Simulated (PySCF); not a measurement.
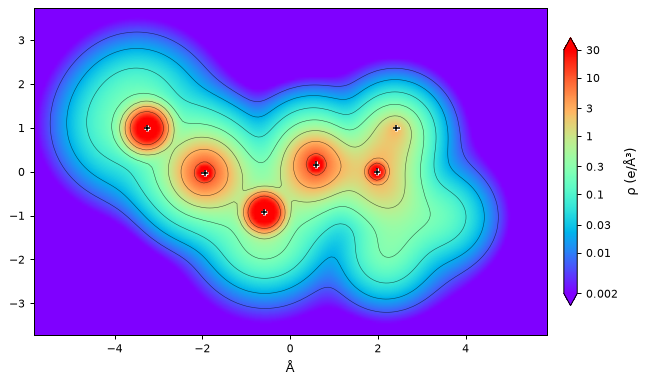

The electron density on a plane through atoms (crosses mark nuclei in the plane).

The calculation used PBE0/pcSseg-1, SCF density, gas phase, non-relativistic (PySCF).

Candidates:
A. C2H9AlO2Si (SMILES CCO[SiH2][O][AlH2])
B. C8H7O2 (SMILES C/C=C/C=C/C#CC(=O)[O-]) (charge −1)
C. C5H11ClOSi2 (SMILES CCC(C(=O)Cl)=C([SiH3])[SiH3])

> Which candidate gave the map?

Candidate A: C2H9AlO2Si on the plane of atoms O3, Si4 and O5, which holds C, O, Si, Al and H. C–O (1.40 Å): the density is about 2.1 e/Å³ at the midpoint, with its minimum of 1.8 e/Å³ about 0.5 Å from C. Si–O (1.61 Å): ρ is about 1.2 e/Å³ halfway.

Timing: 3 timed runs behind this (PBE0/pcSseg-1 NMR shielding; inputs of 15 to 20 atoms) took 27 to 66 s of wall time each, on one thread of Arm Neoverse V1. The hosts were shared with other jobs.
